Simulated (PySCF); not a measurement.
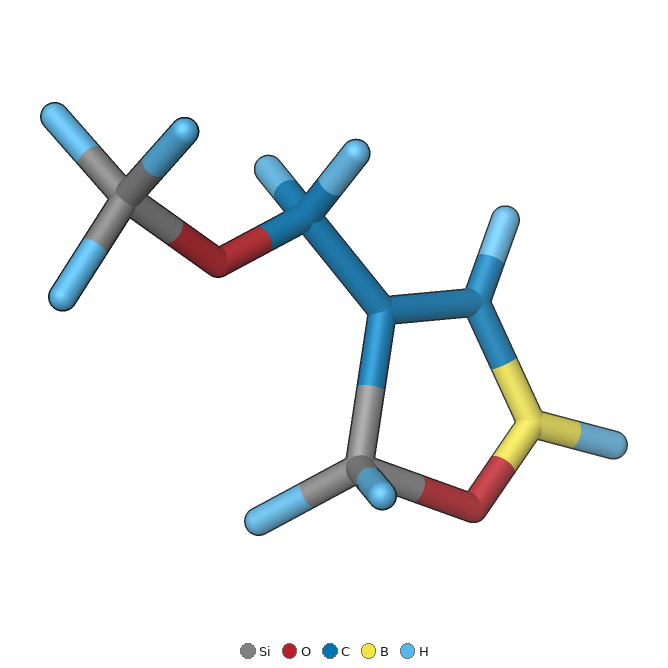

The geometry was computed by an optimisation with GFN2-xTB. No frequency run is at hand to confirm it as a minimum. Properties computed with CAM-B3LYP/def2-SVPD, gas phase (PySCF 2.14.0). Excitations: vertical, linear response.

What does the calculation give?

The species is C3H9BO2Si2 (`[SiH3]OCC1=CBO[SiH2]1`).
- dipole moment: 2.73 D
- HOMO energy (Kohn–Sham orbital): −9.04 eV
- LUMO energy (Kohn–Sham orbital): −0.34 eV
- HOMO–LUMO gap: 8.70 eV
- mean static polarisability: 101.7 bohr³
- lowest vertical singlet excitation: 5.57 eV
- its oscillator strength: 0.001
- brightest of the 8 lowest singlets: 5.68 eV
- its oscillator strength: 0.19

The geometry is semi-empirical. Around B, Si such bond lengths and angles can be off by a tenth of an ångström or more and by several degrees, and values that hang on the shape move with them.

Run time: the TDDFT CAM-B3LYP/def2-SVPD run behind this (17 atoms in its input) needed 63 s of wall time on one thread of Arm Neoverse V1, with a peak memory of 1.2 GiB. The host was shared with other jobs.
